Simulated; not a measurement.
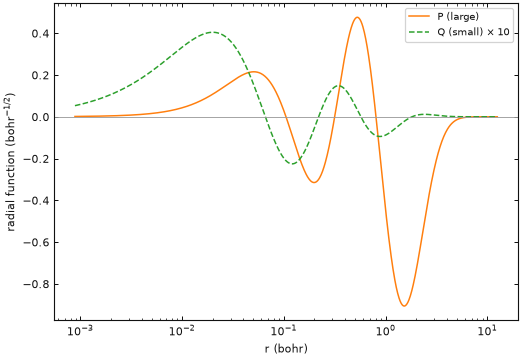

The La³⁺ ion; electrons: [Kr] 4d10 5s2 5p5.5 6p0.5 (5p1/2: 2, 5p3/2: 3.5, 6p1/2: 0.5). The calculation used the in-house radial solver at this level: Dirac Kohn-Sham, RPBE, spin-unpolarised, spherical densities, point nucleus.

```
Z 57
configuration [Kr] 4d10 5s2 5p5.5 6p0.5
relativity Dirac
functional rpbe,pbe
spin unpolarised
j_filling energy
nucleus point
c 137.035999084
```

The run was one of a batch (task.json lists them), launched with:
```bash
python run_ks.py task.json out
```

The plot shows the large and small radial components of one occupied spinor.

Which spinor (n, l, j) is it?

It is 5p1/2. The spinor has κ = 1: the large component has l = 1 and 3 radial nodes (r = 0.105, 0.316 and 0.805 bohr), the small one has l = 0. The small component carries 0.017 % of the norm; ⟨r⟩ = 1.69 bohr and the eigenvalue is −48.9 eV. The nodes of P give n − l − 1 and its extent picks the shell; Q has as many nodes as P for κ < 0 and one more for κ > 0.

The run behind this needed 0.16 s on one thread (processor not recorded).
